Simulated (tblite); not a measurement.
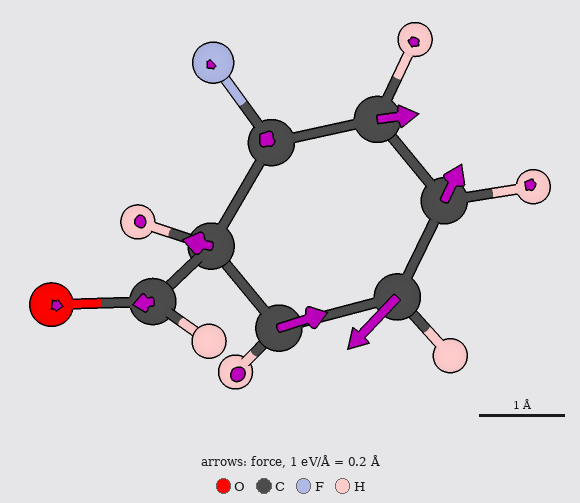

Starting geometry of C7H6FO (multiplicity 2) with the computed forces as purple arrows. The picture is a ball-and-stick view, seen at a tilt.

Level of theory: GFN2-xTB geometry optimisation, gas phase in tblite. 

Question: What follows when this structure is relaxed?

Answer: It isn't relaxed: the largest force vector, on a C atom, is 4.38 eV/Å. The final displacements have little in common with the starting forces (cosine between the two patterns 0.16). Over 70 geometry steps the energy falls by 81.8 kJ/mol. The O atom moves most after the best rigid fit: 0.86 Å. Largest moves by element: O 0.86 Å, H 0.51 Å, F 0.35 Å, C 0.30 Å. Near-neighbour distances that change, for instance: C–C 1.470 → 1.362 Å, C–C 1.321 → 1.399 Å, C–H 1.139 → 1.096 Å, C–C 1.312 → 1.354 Å. Bond angles that change, for instance: C–C–C 111.2° → 99.6°, C–C–H 105.8° → 112.7°, C–C–H 115.9° → 121.7°. Among other motions, torsion angles change about C–C by about 30°.

Timing: the GFN2-xTB geometry optimisation behind this (15 atoms in its input) took 0.36 s (wall time) on one thread of Arm Neoverse V2, with a peak memory of 0.18 GiB. The host was shared with other jobs.
